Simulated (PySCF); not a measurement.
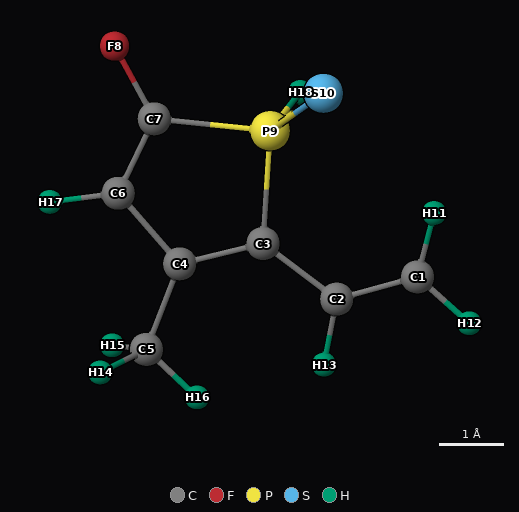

**Figure 1.** The input geometry of the first run (ball-and-stick view, seen at a tilt; atoms are numbered from 1 in the order of the input).

**What a change does: NMR shielding calculation on C₇H₈FPS**

System: C₇H₈FPS.
Method of the first run: GIAO PBE0/pcSseg-1 NMR shielding, non-relativistic, IEF-PCM water (PySCF 2.14.0).

The geometry comes from this level: PBE0-D3(BJ)/def2-SVP. Text and figures count atoms from 1; the logs count them from 0 in places.

## The input, the first run
```
{"job": {"kind": "nmr", "xc": "PBE0", "basis": "pcSseg-1", "solvent": "water", "pop": false}, "charge": 0, "multiplicity": 1}
C      2.836925    -0.216235    -0.224269
C      1.695985     0.491762    -0.218806
C      0.368319    -0.048237    -0.015157
C     -0.819881     0.624473    -0.037632
C     -0.999058     2.083055    -0.293512
C     -2.017929    -0.198210     0.209113
C     -1.755081    -1.491865     0.439963
F     -2.631772    -2.443406     0.678933
P      0.048346    -1.811223     0.340984
S      0.675409    -3.224006    -0.827806
H      2.844275    -1.302792    -0.097551
H      3.797626     0.276945    -0.386628
H      1.751864     1.573438    -0.381714
H     -1.639673     2.236426    -1.177737
H     -1.510019     2.564409     0.556370
H     -0.050405     2.604827    -0.465294
H     -3.025986     0.222725     0.196202
H      0.397223    -1.925368     1.720798
```

The first line tells a small driver script what to run in PySCF; the rest is the geometry in Å.

Command:
```bash
OMP_NUM_THREADS=1 python <driver script> task.json out
```

Hardware: 1 CPU thread, shared host.

## Output (the first run)
```
coarse grid: 16896 points
cycle   1  E = -1109.9931311077  dE =  1.662e+00  |g| = 6.073e-01  |ddm| = 4.354e+00
cycle   2  E = -1109.9069574979  dE =  8.617e-02  |g| = 8.693e-01  |ddm| = 1.731e+00
cycle   3  E = -1110.0801986195  dE = -1.732e-01  |g| = 1.026e-01  |ddm| = 1.084e+00
cycle   4  E = -1110.0826448402  dE = -2.446e-03  |g| = 3.910e-02  |ddm| = 1.376e-01
cycle   5  E = -1110.0829781970  dE = -3.334e-04  |g| = 1.181e-02  |ddm| = 3.933e-02
cycle   6  E = -1110.0830090437  dE = -3.085e-05  |g| = 4.309e-03  |ddm| = 1.723e-02
cycle   7  E = -1110.0830132011  dE = -4.157e-06  |g| = 1.080e-03  |ddm| = 4.985e-03
final grid: 156712 points
cycle   8  E = -1110.1515347338  dE = -3.974e-05  |g| = 8.470e-03  |ddm| = 4.633e-02
cycle   9  E = -1110.1515275369  dE =  7.197e-06  |g| = 1.013e-02  |ddm| = 2.124e-02
cycle  10  E = -1110.1515535303  dE = -2.599e-05  |g| = 1.675e-03  |ddm| = 1.217e-02
cycle  11  E = -1110.1515541322  dE = -6.019e-07  |g| = 1.725e-04  |ddm| = 1.576e-03
cycle  12  E = -1110.1515541373  dE = -5.059e-09  |g| = 1.102e-04  |ddm| = 2.401e-04
cycle  13  E = -1110.1515541398  dE = -2.560e-09  |g| = 2.156e-05  |ddm| = 1.040e-04
cycle  14  E = -1110.1515541400  dE = -1.075e-10  |g| = 6.633e-06  |ddm| = 3.132e-05
converged SCF energy = -1110.1515541400

GIAO shielding tensors (ppm)
atom      isotropic    diamagn.    paramagn.     s11        s22        s33       span
  0 C       60.310     255.926    -195.616    -46.170     61.519    165.583    211.753
  1 C       48.709     252.499    -203.790    -68.049     51.562    162.614    230.663
  2 C       57.020     270.155    -213.136    -23.059     60.802    133.316    156.375
  3 C       29.869     260.271    -230.401    -69.524     17.113    142.020    211.543
  4 C      166.578     246.601     -80.023    148.002    168.965    182.768     34.766
  5 C       57.156     255.092    -197.936    -37.281     72.959    135.790    173.071
  6 C       11.449     265.573    -254.124    -73.877     43.124     65.099    138.976
  7 F      311.058     471.198    -160.140    223.292    258.774    451.107    227.816
  8 P      327.375     964.868    -637.493    213.588    322.375    446.163    232.575
  9 S      809.456    1057.494    -248.038    694.480    845.387    888.500    194.020
 10 H       24.908      31.446      -6.538     20.952     23.993     29.778      8.827
 11 H       25.606      27.998      -2.392     23.906     24.220     28.693      4.787
 12 H       24.248      32.308      -8.060     20.942     23.101     28.699      7.757
 13 H       29.213      27.809       1.404     25.104     26.985     35.550     10.446
 14 H       29.205      27.776       1.429     25.063     26.937     35.616     10.554
 15 H       28.719      30.536      -1.817     23.312     29.128     33.719     10.407
 16 H       24.809      30.514      -5.705     22.530     23.776     28.122      5.592
 17 H       23.471      26.587      -3.116     19.609     20.054     30.750     11.141
```

The input of the second run differs as follows (lines with − go, lines with + come):
```diff
-"solvent": "water"
-"pop": false
+"solvent": "chloroform"
+"pop": true
```

How does the second run compare with the first run?

The total energy of the second run is 2.8 kcal/mol higher: the change of the electrostatic solvation energy at this fixed geometry, without cavity or dispersion terms. The dipole moment goes from 7.49 to 6.74 D. Of all shieldings, the largest change is that of S10, by −9.2 ppm. The number of SCF iterations is the same.

## Output (the second run)
```
coarse grid: 16896 points
cycle   1  E = -1109.9855478528  dE =  1.669e+00  |g| = 6.135e-01  |ddm| = 4.356e+00
cycle   2  E = -1109.8793349602  dE =  1.062e-01  |g| = 9.131e-01  |ddm| = 1.942e+00
cycle   3  E = -1110.0752176586  dE = -1.959e-01  |g| = 1.108e-01  |ddm| = 1.272e+00
cycle   4  E = -1110.0781920239  dE = -2.974e-03  |g| = 4.003e-02  |ddm| = 1.705e-01
cycle   5  E = -1110.0785495816  dE = -3.576e-04  |g| = 1.269e-02  |ddm| = 4.341e-02
cycle   6  E = -1110.0785838836  dE = -3.430e-05  |g| = 4.329e-03  |ddm| = 1.723e-02
cycle   7  E = -1110.0785880331  dE = -4.150e-06  |g| = 1.034e-03  |ddm| = 5.130e-03
final grid: 156712 points
cycle   8  E = -1110.1471193907  dE = -3.908e-05  |g| = 8.657e-03  |ddm| = 4.634e-02
cycle   9  E = -1110.1471094379  dE =  9.953e-06  |g| = 1.071e-02  |ddm| = 2.326e-02
cycle  10  E = -1110.1471389312  dE = -2.949e-05  |g| = 1.926e-03  |ddm| = 1.410e-02
cycle  11  E = -1110.1471397691  dE = -8.379e-07  |g| = 1.800e-04  |ddm| = 1.886e-03
cycle  12  E = -1110.1471397738  dE = -4.744e-09  |g| = 1.287e-04  |ddm| = 2.792e-04
cycle  13  E = -1110.1471397774  dE = -3.588e-09  |g| = 2.292e-05  |ddm| = 1.382e-04
cycle  14  E = -1110.1471397775  dE = -1.185e-10  |g| = 8.577e-06  |ddm| = 3.620e-05
converged SCF energy = -1110.1471397775

GIAO shielding tensors (ppm)
atom      isotropic    diamagn.    paramagn.     s11        s22        s33       span
  0 C       59.286     255.677    -196.391    -47.818     60.116    165.561    213.379
  1 C       49.436     252.622    -203.186    -67.026     53.202    162.133    229.158
  2 C       56.170     270.111    -213.941    -24.352     58.781    134.082    158.434
  3 C       32.100     260.376    -228.277    -66.353     20.285    142.367    208.721
  4 C      166.792     246.506     -79.715    148.725    168.797    182.853     34.128
  5 C       58.446     255.363    -196.917    -35.090     74.818    135.609    170.699
  6 C       11.104     265.504    -254.401    -74.605     42.193     65.723    140.327
  7 F      308.597     471.059    -162.463    218.688    255.700    451.403    232.715
  8 P      327.975     964.589    -636.614    210.557    316.950    456.417    245.860
  9 S      800.292    1057.156    -256.864    667.905    841.954    891.018    223.113
 10 H       24.822      31.337      -6.514     20.831     23.906     29.730      8.899
 11 H       25.629      28.007      -2.378     23.882     24.299     28.705      4.823
 12 H       24.378      32.434      -8.056     21.096     23.171     28.866      7.770
 13 H       29.275      27.919       1.356     25.172     27.060     35.593     10.421
 14 H       29.313      27.924       1.390     25.188     27.069     35.683     10.495
 15 H       28.784      30.607      -1.823     23.384     29.197     33.771     10.386
 16 H       24.987      30.680      -5.693     22.775     23.932     28.252      5.477
 17 H       23.533      26.793      -3.259     19.665     20.096     30.839     11.173
```

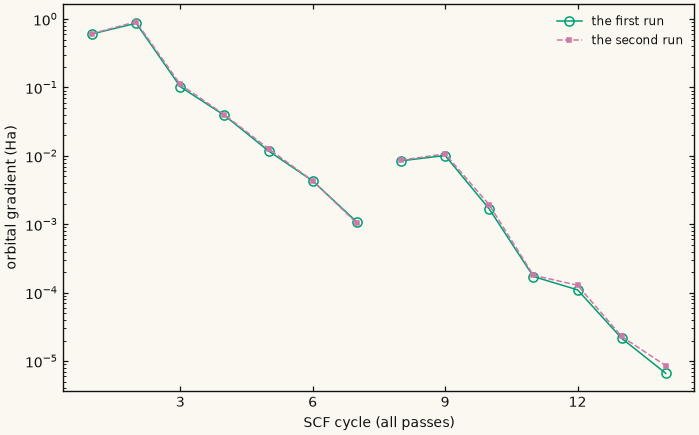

**Figure 2.** Convergence of the two runs: orbital gradient against the SCF cycle. A break in a curve parts two SCF passes (coarse and final grid). The first run takes 14 cycles in all, and the second run takes 14.

## The two runs side by side

| quantity | the first run | the second run |
| --- | --- | --- |
| outcome | converged | converged |
| total energy (hartree) | −1110.151554 | −1110.147140 |
| HOMO (eV) | −6.45 | −6.47 |
| LUMO (eV) | −2.17 | −2.19 |
| dipole moment (D) | 7.49 | 6.74 |
| shielding of C1 (ppm) | 60.3 | 59.3 |
| shielding of C2 (ppm) | 48.7 | 49.4 |
| shielding of C3 (ppm) | 57.0 | 56.2 |
| shielding of C4 (ppm) | 29.9 | 32.1 |
| shielding of C6 (ppm) | 57.2 | 58.4 |
| shielding of F8 (ppm) | 311.1 | 308.6 |
| shielding of S10 (ppm) | 809.5 | 800.3 |
| SCF iterations | 14 | 14 |
| basis functions | 224 | 224 |
| wall time (shared host) | 41 s | 51 s |

Hardware used for the timed runs behind this: one thread of Intel Xeon Platinum 8488C. The machines were shared with other jobs.
